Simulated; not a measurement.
PtC (model cell, started as CsCl type), space group P4/mmm: vibrational modes at Γ.

Method: DFT PBEsol, scalar-relativistic, plane waves, PAW. Run with cutoff 420 eV, 12×12×14 k-mesh, Methfessel-Paxton occupations, smearing width 0.15 eV. With no gap, or one that is small against the smearing, the frequencies hang on the k mesh and the smearing, most of all near Kohn anomalies. Spin-orbit coupling is left out, which can matter for the heavy elements here. The starting cell was built on a prototype and not taken from a measurement, so the phase need not exist.

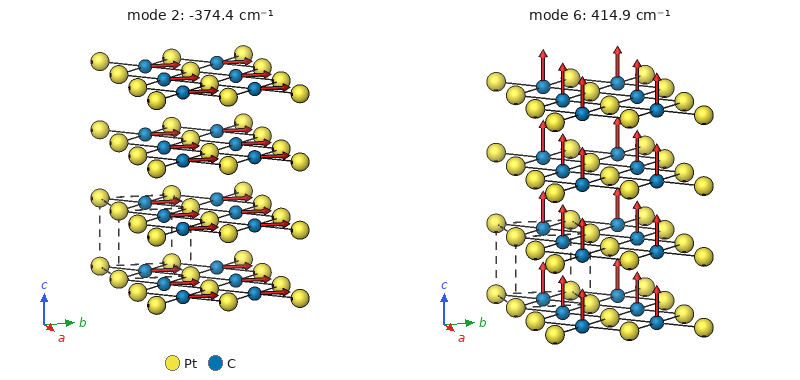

Displacement patterns of modes 2 and 6 at Γ; arrows are exaggerated. 3×2×3 cells are drawn. Some periodic images of atoms are drawn too.

Q: What are the main numbers here, and why do they look so?

The highest mode in this list at Γ, 414.9 cm⁻¹, is mostly motion of C (94 % of the kinetic energy). 2 modes are imaginary, down to 374.4i cm⁻¹: the energy falls along them. 2 atoms give 6 modes, of which three are translations at zero and 3 are optical. In the optical mode the centre of mass rests, so C takes the share M(Pt)/(M(C) + M(Pt)) = 94 % of the kinetic energy.

Run time: 12 s on 4 threads of Arm Neoverse V2, shared host (DFPT phonons, PBEsol, PtC, 2 atoms, k-mesh 12×12×14, cutoff 420 eV).

[Hosts, paths, dates, database ids (printed as entryN), source tags and the programs' standing remarks are cut or masked in the printed files.]
